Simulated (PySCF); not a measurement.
Geometry relaxation of C$_{2}$H$_{6}$N$_{2}$SeSi

The run: geometry relaxation of C$_{2}$H$_{6}$N$_{2}$SeSi. Method and program: PBE0-D3(BJ)/def2-SVP geometry optimisation, gas phase (PySCF 2.14.0).

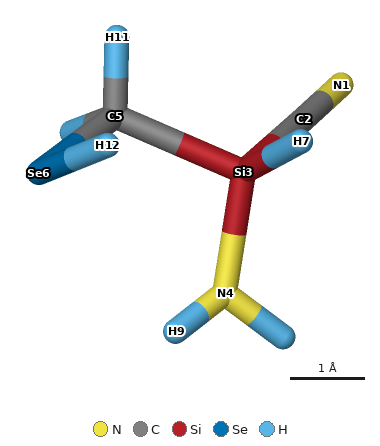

Fig. 1: The input geometry (stick view, seen at a tilt; atoms are numbered from 1 in the order of the input).

Input file
```
{"job": {"xc": "PBE0", "basis": "def2-SVP", "d3": "d3bj", "grid": 1, "shake": 0.01, "kind": "geom"}, "charge": 0, "multiplicity": 1}
N     -2.357130    -1.841360    -1.611100
C     -1.710940    -1.172590    -0.955370
Si    -0.655790    -0.122710     0.157270
N     -0.773130     1.487800    -0.402750
C      1.175530    -0.618230    -0.150390
Se     2.429390     0.511460     0.883870
H     -1.007640    -0.446290     1.550250
H     -1.694880     1.930770    -0.457910
H     -0.090700     2.167980    -0.171880
H      1.461670    -0.459040    -1.169570
H      1.377200    -1.651870     0.125620
H      1.886110     0.185790     2.192940
```

The first line tells a small driver script what to run in PySCF; the rest is the geometry in Å.

Run as:
```bash
OMP_NUM_THREADS=1 python <driver script> task.json out
```

Log
```
step   0  E = -2879.24690508  max force = 0.035054
step   1  E = -2879.25113666  max force = 0.010859
step   2  E = -2879.25193740  max force = 0.004148
step   3  E = -2879.25212360  max force = 0.001248
step   4  E = -2879.25216188  max force = 0.000958
step   5  E = -2879.25220451  max force = 0.000802
step   6  E = -2879.25222451  max force = 0.000554
step   7  E = -2879.25223617  max force = 0.000243
optimisation converged
```

Trajectory as extended XYZ (Å, eV, eV/Å), 8 frames, from step=0 to step=7
```
12
Properties=species:S:1:pos:R:3:forces:R:3 step=0 energy=-78348.29898
N    -2.3571   -1.8414   -1.6111   -1.6486  -1.7246  -1.7377
C    -1.7109   -1.1726   -0.9554    1.4559   1.6730   1.8025
Si   -0.6558   -0.1227    0.1573    1.5889   0.0169  -0.6475
N    -0.7731    1.4878   -0.4027   -1.7554  -0.2628  -0.3158
C     1.1755   -0.6182   -0.1504   -0.7335   0.2461   1.5448
Se    2.4294    0.5115    0.8839   -0.0485   0.1026  -0.5168
H    -1.0076   -0.4463    1.5502   -0.2078  -0.0941   0.3092
H    -1.6949    1.9308   -0.4579    0.3438  -0.1906  -0.0471
H    -0.0907    2.1680   -0.1719    1.0045   0.6296   0.3669
H     1.4617   -0.4590   -1.1696    0.1530   0.1320  -1.0529
H     1.3772   -1.6519    0.1256    0.0391  -0.3990  -0.0564
H     1.8861    0.1858    2.1929   -0.1913  -0.1290   0.3507
12
Properties=species:S:1:pos:R:3:forces:R:3 step=1 energy=-78348.41413
N    -2.1332   -2.0658   -1.7700    0.1495   0.1544   0.1428
C    -1.5086   -1.3578   -1.0929   -0.0768  -0.2737  -0.2826
Si   -0.5608   -0.2188    0.0337   -0.1196   0.0548   0.5388
N    -0.8760    1.3664   -0.5134    0.4358   0.3218  -0.0551
C     1.2945   -0.5154    0.0472   -0.1457   0.0351  -0.5584
Se    2.1642    0.8816    1.1032    0.0028  -0.0397   0.1934
H    -1.0840   -0.5662    1.3942    0.0365  -0.0447  -0.0104
H    -1.7923    1.6965   -0.7826   -0.0594   0.0109   0.0018
H    -0.2432    2.1113   -0.2135   -0.2791  -0.2159  -0.0917
H     1.6717   -0.3678   -0.9850    0.0161  -0.0557   0.2457
H     1.5988   -1.5165    0.3833   -0.0124   0.0169   0.0312
H     1.5049    0.5239    2.3797    0.0524   0.0357  -0.1554
12
Properties=species:S:1:pos:R:3:forces:R:3 step=2 energy=-78348.43592
N    -2.0890   -2.0808   -1.7692    0.0329   0.0060   0.0025
C    -1.4891   -1.3623   -1.0841    0.0030  -0.0281  -0.0448
Si   -0.5731   -0.2028    0.0572   -0.0498   0.0458   0.2104
N    -0.8734    1.3812   -0.5139    0.0821   0.0014  -0.0809
C     1.2751   -0.5120    0.0347   -0.0505  -0.0206  -0.2133
Se    2.1823    0.8562    1.1020    0.0446   0.0065   0.0171
H    -1.0836   -0.5611    1.4189    0.0110   0.0094  -0.0229
H    -1.7906    1.7085   -0.7886   -0.0182  -0.0020   0.0206
H    -0.2531    2.1271   -0.2155   -0.0453   0.0030   0.0141
H     1.6570   -0.3715   -0.9899    0.0038  -0.0109   0.0473
H     1.5652   -1.5173    0.3698    0.0012  -0.0105   0.0264
H     1.5082    0.5065    2.3625   -0.0148  -0.0001   0.0236
12
Properties=species:S:1:pos:R:3:forces:R:3 step=3 energy=-78348.44098
N    -2.0517   -2.0874   -1.7701    0.0060  -0.0336  -0.0353
C    -1.4735   -1.3593   -1.0771   -0.0142   0.0417   0.0397
Si   -0.5800   -0.1871    0.0725    0.0202   0.0002   0.0025
N    -0.8768    1.3919   -0.5172   -0.0113  -0.0496  -0.0642
C     1.2630   -0.5152    0.0239    0.0017  -0.0327   0.0297
Se    2.2056    0.8289    1.0990    0.0012   0.0004  -0.0070
H    -1.0872   -0.5423    1.4338    0.0000   0.0172   0.0029
H    -1.7984    1.7112   -0.7882   -0.0084  -0.0001   0.0227
H    -0.2699    2.1445   -0.2135    0.0148   0.0471   0.0366
H     1.6443   -0.3818   -0.9990   -0.0032   0.0168  -0.0272
H     1.5389   -1.5249    0.3603   -0.0044  -0.0028   0.0006
H     1.5219    0.4931    2.3595   -0.0025  -0.0047  -0.0011
12
Properties=species:S:1:pos:R:3:forces:R:3 step=4 energy=-78348.44203
N    -2.0380   -2.0893   -1.7705    0.0142  -0.0185  -0.0199
C    -1.4699   -1.3564   -1.0739   -0.0330   0.0305   0.0336
Si   -0.5805   -0.1807    0.0759    0.0182  -0.0168  -0.0278
N    -0.8771    1.3964   -0.5198    0.0051  -0.0156  -0.0492
C     1.2597   -0.5193    0.0209    0.0171  -0.0193   0.0420
Se    2.2141    0.8178    1.0947   -0.0046   0.0023  -0.0074
H    -1.0880   -0.5289    1.4384    0.0000   0.0097   0.0079
H    -1.8027    1.7119   -0.7826   -0.0078   0.0010   0.0185
H    -0.2775    2.1526   -0.2082    0.0015   0.0193   0.0254
H     1.6385   -0.3872   -1.0033   -0.0079   0.0096  -0.0196
H     1.5296   -1.5306    0.3575   -0.0038  -0.0006  -0.0096
H     1.5278    0.4852    2.3546    0.0009  -0.0017   0.0061
12
Properties=species:S:1:pos:R:3:forces:R:3 step=5 energy=-78348.44319
N    -2.0233   -2.0913   -1.7700    0.0188   0.0043   0.0048
C    -1.4706   -1.3509   -1.0686   -0.0412   0.0079   0.0126
Si   -0.5804   -0.1722    0.0776    0.0037  -0.0305  -0.0245
N    -0.8750    1.4032   -0.5263    0.0235   0.0246  -0.0297
C     1.2559   -0.5266    0.0163    0.0181   0.0122   0.0338
Se    2.2249    0.8022    1.0881   -0.0109  -0.0024  -0.0086
H    -1.0877   -0.5068    1.4436    0.0016  -0.0021   0.0062
H    -1.8078    1.7139   -0.7700   -0.0058   0.0014   0.0089
H    -0.2876    2.1627   -0.1968   -0.0102  -0.0133   0.0088
H     1.6285   -0.3947   -1.0109   -0.0021   0.0014   0.0016
H     1.5177   -1.5408    0.3502    0.0009  -0.0008  -0.0145
H     1.5414    0.4729    2.3506    0.0036  -0.0026   0.0007
12
Properties=species:S:1:pos:R:3:forces:R:3 step=6 energy=-78348.44373
N    -2.0221   -2.0915   -1.7666    0.0105   0.0096   0.0121
C    -1.4771   -1.3468   -1.0637   -0.0261  -0.0023  -0.0010
Si   -0.5802   -0.1685    0.0771   -0.0030  -0.0250  -0.0054
N    -0.8708    1.4068   -0.5323    0.0199   0.0285  -0.0169
C     1.2547   -0.5300    0.0130    0.0039   0.0168   0.0054
Se    2.2280    0.7948    1.0843   -0.0078  -0.0005   0.0024
H    -1.0860   -0.4946    1.4459    0.0028  -0.0053   0.0025
H    -1.8079    1.7166   -0.7611   -0.0031   0.0016   0.0019
H    -0.2899    2.1656   -0.1886   -0.0081  -0.0181   0.0018
H     1.6235   -0.3955   -1.0154    0.0018  -0.0039   0.0087
H     1.5142   -1.5461    0.3427    0.0034  -0.0012  -0.0113
H     1.5497    0.4607    2.3485    0.0060  -0.0003  -0.0001
12
Properties=species:S:1:pos:R:3:forces:R:3 step=7 energy=-78348.44405
N    -2.0304   -2.0902   -1.7602   -0.0030   0.0064   0.0102
C    -1.4876   -1.3431   -1.0583   -0.0015  -0.0051  -0.0083
Si   -0.5804   -0.1669    0.0757   -0.0043  -0.0071   0.0110
N    -0.8652    1.4089   -0.5380    0.0052   0.0125  -0.0045
C     1.2540   -0.5311    0.0091   -0.0082   0.0083  -0.0116
Se    2.2275    0.7905    1.0835   -0.0018   0.0002   0.0036
H    -1.0828   -0.4878    1.4473    0.0023  -0.0028  -0.0005
H    -1.8049    1.7204   -0.7551    0.0007   0.0019  -0.0024
H    -0.2872    2.1647   -0.1829   -0.0018  -0.0095  -0.0005
H     1.6206   -0.3919   -1.0195    0.0054  -0.0018   0.0083
H     1.5147   -1.5488    0.3326    0.0037  -0.0011  -0.0037
H     1.5578    0.4468    2.3496    0.0033  -0.0020  -0.0015
```

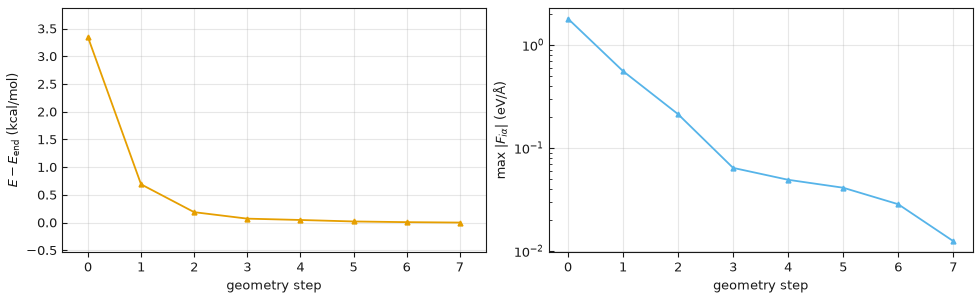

Fig. 2: Progress of the relaxation, step by step (steps are counted from 0).

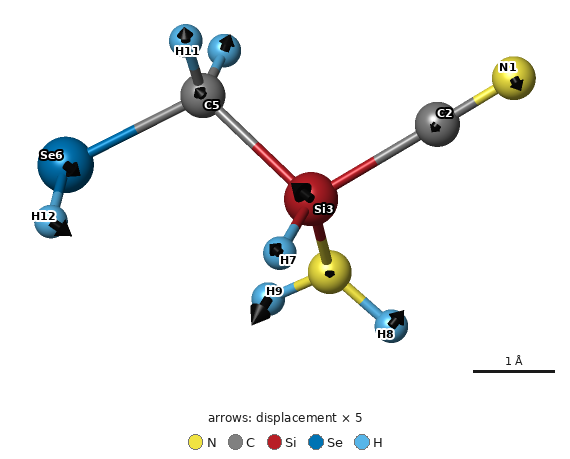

Fig. 3: The starting structure with the displacements as black arrows, magnified 5 times (ball-and-stick view, seen at a tilt). The two geometries are laid on each other by the best rigid fit. H9 moves most after the best rigid fit: 0.092 Å. Largest moves by element: H 0.092 Å, Si 0.078 Å, Se 0.050 Å, N 0.037 Å, C 0.032 Å. Among the contacts that change: Si3–C5 1.922 → 1.871 Å, C5–H10 1.070 → 1.101 Å, N4–H9 0.991 → 1.016 Å, Si3–H7 1.473 → 1.496 Å. Among the angles that change: N4–Si3–C5 104.8° → 109.2°, Si3–N4–H9 121.6° → 117.7°, Se6–C5–H11 107.0° → 110.2°. The energy falls by 3.35 kcal/mol in 7 geometry steps. Largest force component: 1.8 eV/Å at the start, 0.013 eV/Å at the end. (Atoms are counted from 1 in the order of the input.)

Key numbers

```json
{"quantity": "outcome", "value": "converged"}
{"quantity": "total energy", "value": "−2879.252236 hartree"}
{"quantity": "dipole moment", "value": "3.54 D"}
{"quantity": "point group", "value": "C1"}
{"quantity": "hardware", "value": "1 CPU thread, shared host"}
{"quantity": "wall time", "value": "75 s"}
{"quantity": "peak memory", "value": "0.54 GiB"}
```

Hardware used: one thread of Arm Neoverse V1. The machine was shared with other jobs.
